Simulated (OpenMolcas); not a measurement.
Run report: LiCl, single-point calculation

The run: single-point calculation of LiCl, multiplicity 3, SMILES [Li][Cl]. Method and program: NEVPT2/STO-3G (OpenMolcas 26.06).

The geometry is that of the parent species in another charge or spin state. The geometry comes from this level: GFN2-xTB.

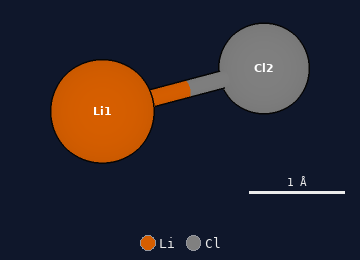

*The structure (ball-and-stick view, seen at a tilt; atoms are numbered from 1 in the order of the input). Sticks mark near contacts.*

**Input**
```
&GATEWAY
  BasLib
  $CurrDir
  Coord
  struct.xyz
  Basis
  STO-3G
  Group
  NoSym

&SEWARD

&RASSCF
  FileOrb
  $CurrDir/step2.RasOrb
  Spin
  3
  Nactel
  8 0 0
  Inactive
  6
  Ras2
  8
  OrbListing
  Nothing
  OrbAppear
  Compact

&CASPT2
  SC-NEVPT2
  Frozen
  5
```

**File struct.xyz**
```
2

Li     0.832750    -0.297430     0.418580
Cl    -0.832750     0.297430    -0.418580
```

Launch command:
```bash
export MOLCAS_MEM=1860
pymolcas step5.input > step5.log
```

**Output**
```
--- Start Module: gateway ---

                                              &GATEWAY

                       available to each process: 1.9 GB of memory, 1 thread

 Basis Set     1 Label: LI.STO-3G
 Basis set is read from library:.
 basistype.tbl is not found

 Basis Set     2 Label: CL.STO-3G
 Basis set is read from library:.
 basistype.tbl is not found

++    Symmetry information:
      ---------------------

                    Character Table for C1

                             E
                    a        1  x, y, xy, Rz, z, xz, Ry, yz, Rx, I
--

++    Basis set information:
      ----------------------

      Basis set label: LI.STO-3G.........

      Electronic valence basis set:
      ------------------
      Associated Effective Charge   3.000000 au
      Associated Actual Charge      3.000000 au
      Nuclear Model: Point charge

      Shell  nPrim  nBasis  Cartesian Spherical Contaminant
         s       6       2        X
         p       3       1        X

      Basis set label: CL.STO-3G.........

      Electronic valence basis set:
      ------------------
      Associated Effective Charge  17.000000 au
      Associated Actual Charge     17.000000 au
      Nuclear Model: Point charge

      Shell  nPrim  nBasis  Cartesian Spherical Contaminant
         s       9       3        X
         p       6       2        X
--

++    Molecular structure info:
      -------------------------

                    ************************************************
                    **** Cartesian Coordinates / bohr, angstrom ****
                    ************************************************

     Center  Label                x              y              z                     x              y              z
        1      LI1              1.573669      -0.562061       0.791002              0.832750      -0.297430       0.418580
        2      CL2             -1.573669       0.562061      -0.791002             -0.832750       0.297430      -0.418580
--

            Nuclear Potential Energy             13.79279024 au

--- Stop Module: gateway /rc=_RC_ALL_IS_WELL_ ---

--- Start Module: seward ---

                                              &SEWARD

                       available to each process: 1.9 GB of memory, 1 thread

               SEWARD will generate:
                  Multipole Moment integrals up to order  2
                  Kinetic Energy integrals
                  Nuclear Attraction integrals (point charge)
                  One-Electron Hamiltonian integrals
                  Velocity integrals
                  Orbital angular momentum around ( -1.0477   0.3742  -0.5266 )
                  Velocity quadrupole around ( -1.0477   0.3742  -0.5266 )
                  Two-Electron Repulsion integrals

                   Integrals are discarded if absolute value <: 1.00E-14
                   Integral cutoff threshold is set to       <: 1.00E-16

            Nuclear Potential Energy             13.79279024 au

      Basis set specifications :
      Symmetry species         a
      Basis functions           14

--- Stop Module: seward /rc=_RC_ALL_IS_WELL_ ---

--- Start Module: rasscf ---

                                              &RASSCF

                       available to each process: 1.9 GB of memory, 1 thread

      Header of the ONEINT file:
      --------------------------

      OrdInt status: non-squared

      Cartesian coordinates in angstrom:
      -----------------------------------------------------
      No.  Label        X            Y            Z
      -----------------------------------------------------
       1   LI1        0.83275000  -0.29743000   0.41858000
       2   CL2       -0.83275000   0.29743000  -0.41858000
      -----------------------------------------------------
      Nuclear repulsion energy =   13.79279024

++    Wave function specifications:
      -----------------------------

      Number of closed shell electrons          12
      Number of electrons in active shells       8
      Max number of holes in RAS1 space          0
      Max nr of electrons in RAS3 space          0
      Number of inactive orbitals                6
      Number of active orbitals                  8
      Number of secondary orbitals               0
      Spin quantum number                      1.0
      State symmetry                             1
--

++    Orbital specifications:
      -----------------------

      Symmetry species                           1
                                                 a
      Frozen orbitals                            0
      Inactive orbitals                          6
      Active orbitals                            8
      RAS1 orbitals                              0
      RAS2 orbitals                              8
      RAS3 orbitals                              0
      Secondary orbitals                         0
      Deleted orbitals                           0
      Number of basis functions                 14
--

++    CI expansion specifications:
      ----------------------------

      Number of CSFs                          2352
      Number of determinants                  3136
      Number of root(s) required                 1
      Root chosen for geometry opt.              1
      CI root used                               1

      highest root included in the CI            1
      max. size of the explicit Hamiltonian    200
--

++    Optimization specifications:
      ----------------------------

      RASSCF algorithm: Conventional
      Maximum number of macro iterations       200
      Maximum number of SX iterations          100
      Threshold for RASSCF energy            1.000E-08
      Threshold for max MO rotation          1.000E-01
      Threshold for max BLB element          1.000E-04
      Level shift parameter                  5.000E-01
      Make Quasi-Newton update
--

      The MO-coefficients are taken from the file:
      step2.RasOrb
      Title: RASSCF average (pseudo-natural) orbitals

      Total molecular charge    0.00

      ************************************************************************************************************************
      *                                            Wave function control section                                             *
      ************************************************************************************************************************

                                         RASSCF iterations: Energy and convergence statistics
                                         ----------------------------------------------------

          iter iter root      energy       change     param      element    value   shift minimum  type update hh:mm:ss
 Nr of preliminary CI iterations:   4
        1   1    3    1  -461.85418042    0.00E+00  -2.63E-04    6  11 1  1.50E-05   0.00   0.00    SX    NO    0:00:00
        2   1    3    1  -461.85418042   -4.26E-10   8.03E-05    6  11 1  1.67E-06   0.00   0.00    SX    NO    0:00:00
        3   1    2    1  -461.85418042   -2.33E-11   2.47E-05    6  11 1  2.18E-07   0.00   0.00    SX    NO    0:00:00
        4   4    3    1  -461.85418059   -1.74E-07* -1.16E-04    6  11 1 -1.47E-05   0.00   0.00    SX    NO    0:00:00
        5   1    3    1  -461.85418060   -3.05E-10   4.22E-05    6  11 1 -1.60E-06   0.00   1.19    QN   YES    0:00:00
      Convergence after  5 iterations
        6   1    3    1  -461.85418060   -1.03E-11   4.22E-05    6  11 1  1.58E-07   0.00   1.19    QN   YES    0:00:00

      ************************************************************************************************************************
                                                      Wave function printout:
                       occupation of active orbitals, and spin coupling of open shells (u,d: Spin up or down)
      ************************************************************************************************************************

      Note: transformation to natural orbitals
      has been made, which may change the order of the CSFs.

      printout of CI-coefficients larger than  0.05 for root  1
      energy=    -461.854181
      conf/sym  11111111     Coeff  Weight
             1  222uu000   0.99661 0.99324
            10  2u220u00  -0.05557 0.00309

      Natural orbitals and occupation numbers for root  1
      sym 1:   1.999380   1.994038   1.998398   1.002947   0.995966   0.004575   0.002108   0.002589

      ************************************************************************************************************************
      *                                                    Final results                                                     *
      ************************************************************************************************************************

++    Final optimization conditions:
      ------------------------------

      Average CI energy                            -461.85418060
      RASSCF energy for state  1                   -461.85418060
      Super-CI energy                                -0.00000000
      RASSCF energy change                            0.00000000
      Max change in MO coefficients               4.154E-05
      Max non-diagonal density matrix element     4.220E-05
      Maximum BLB matrix element                  1.575E-07
      (orbital pair   6,  11 in symmetry   1)
      Norm of electronic gradient            2.157E-07
--

      Final state energy(ies):
      ------------------------

::    RASSCF root number  1 Total energy:   -461.85418060
      Von Neumann Entropy (Root   1) =  1.04903

      Mulliken population analysis for root number:  1
      -----------------------------------------------

++    Molecular charges:
      ------------------

      Mulliken charges per centre
      ---------------------------

                LI1     CL2
      Total    3.1355 16.8645

      N-E     -0.1355  0.1355

      Total electronic charge=   20.000000

      Total            charge=   -0.000000
--

      Expectation values of various properties for root number:  1
      -----------------------------------------------------------

++    Molecular properties:
      ---------------------

      Charge (e):
                      =   -0.0000
      Dipole Moment (debye):
      Origin of the operator (angstrom)=   -0.5544    0.1980   -0.2787
                   X= -3.6804E+00               Y=  1.3145E+00               Z= -1.8499E+00           Total=  4.3238E+00
      Quadrupole Moment (debye*angstrom):
      Origin of the operator (angstrom)=   -0.5544    0.1980   -0.2787
                  XX= -2.5977E+01              XY=  3.2476E+00              XZ= -5.1313E+00              YY= -1.8825E+01
                  YZ=  1.2777E+00              ZZ= -1.8599E+01
      In traceless form (debye*angstrom)
                  XX= -7.2645E+00              XY=  4.8715E+00              XZ= -7.6970E+00              YY=  3.4631E+00
                  YZ=  1.9166E+00              ZZ=  3.8014E+00
--

      Mulliken spin population analysis for root number:  1
      ---------------------------------------------------

++    Molecular charges:
      ------------------

      Mulliken spin population per centre
      ---------------------------

                LI1     CL2
      Total    0.9972  1.0028

      Total electronic spin=    2.000000
--

      Average orbitals are written to the RASORB file
      Natural orbitals for root   1 are written to the RASORB.1 file
      Spin density orbitals for root   1 are written to the SPDORB.1 file

--- Stop Module: rasscf /rc=_RC_ALL_IS_WELL_ ---

--- Start Module: caspt2 ---

                                              &CASPT2

                       available to each process: 1.9 GB of memory, 1 thread

 ###############################################################################
 ###    WARNING: User changed nr of frozen orbitals.                         ###
 ###############################################################################

++    Wave function specifications:
      -----------------------------

      Number of closed shell electrons           2
      Number of electrons in active shells       8
      Max number of holes in RAS1 space          0
      Max number of electrons in RAS3 space      0
      Number of inactive orbitals                1
      Number of active orbitals                  8
      Number of secondary orbitals               0
      Spin quantum number                      1.0
      State symmetry                             1
      Number of CSFs                          2352
      Number of CASSCF root(s) available         1
      NEVPT2 state passed to geometry opt.       1
      A file JOBMIX will be created
      This is a CASSCF or RASSCF reference function
--

++    Orbital specifications:
      -----------------------

      Symmetry species                           1
                                                 a
      Frozen orbitals                            5
      Inactive orbitals                          1
      Active orbitals                            8
      Secondary orbitals                         0
      Deleted orbitals                           0
      Number of basis functions                 14
--

++    NEVPT2 specifications:
      ----------------------

      Type of calculation                        SS-NEVPT2
      Internal contraction for energies          partially and strongly contracted
                                                 (PC-NEVPT2 and SC-NEVPT2)
      Denominator threshold for SC-NEVPT2        1.00E-09
      Fock operator                              state-specific
      0th-order Hamiltonian                      DYALL
      IPEA shift                                 0.00
      Real shift                                 0.00
      Imaginary shift                            0.00
      The input orbitals will be transformed to quasi-canonical
--

--------------------------------------------------------------------------------
 Estimated memory requirements:
  POLY3 :                   517190
  RHS:                      382514
  SIGMA :                   252048
  PRPCTL:                        0
 Available workspace:    232473519

++ NEVPT2 computation for group   1

********************************************************************************
 Multi-State initialization phase begins for group   1
--------------------------------------------------------------------------------
********************************************************************************
 Compute H0 matrices for state    1
--------------------------------------------------------------------------------
--------------------------------------------------------------------------------
 H0 matrices have been computed.

********************************************************************************
  NEVPT2 EQUATION SOLUTION
--------------------------------------------------------------------------------

  Total nr of NEVPT2 parameters:
   Before reduction:         548
   After  reduction:         548

 Variance of |WF0>:       0.0008193673
-----------------------------------------------------------------------------------------------------------------------------

  FINAL PC-NEVPT2 RESULT:

      Reference energy:        -461.8541805952
      E2 (Non-variational):      -0.0002228188
      E2 (Variational):          -0.0002228188
      Total energy:            -461.8544034140
      Residual norm:              0.0000000000
      Reference weight:           0.99993

      Contributions to the PC-NEVPT2 correlation energy
      Active & Virtual Only:          0.0000000000
      One Inactive Excited:          -0.0001490609
      Two Inactive Excited:          -0.0000737579

  FINAL SC-NEVPT2 RESULT:

      Reference energy:        -461.8541805952
      E2 (Non-variational):      -0.0002215318
      E2 (Variational):          -0.0002215318
      Total energy:            -461.8544021270
      Residual norm:              0.0000000000
      Reference weight:           0.99993

      Contributions to the SC-NEVPT2 correlation energy
      Active & Virtual only:          0.0000000000
      One Inactive Excited:          -0.0001478134
      Two Inactive Excited:          -0.0000737184

   (Skip denominator check etc. with SC-NEVPT2 wavefunction)

   (Skipping property calculation,
    use PROP keyword to activate)
--

  Total SC-NEVPT2 energies:
::    SC-NEVPT2 Root  1     Total energy:   -461.85440213

  A NEW JOBIPH FILE NAMED 'JOBMIX' IS PREPARED.
********************************************************************************
--- Stop Module: caspt2 /rc=_RC_ALL_IS_WELL_ ---
--- Module caspt2 spent 1 second ---

.##################.
.# Happy landing! #.
.##################.

    Timing: Wall=2.84 User=2.42 System=0.41
```

**Key numbers**

| quantity | value |
| --- | --- |
| outcome | converged |
| total energy | −461.854402 hartree |
| basis functions | 14 |
| hardware | 1 thread of Arm Neoverse V1, 24 GiB of memory available, shared host |
| wall time | 3.3 s |
| peak memory | 0.37 GiB |
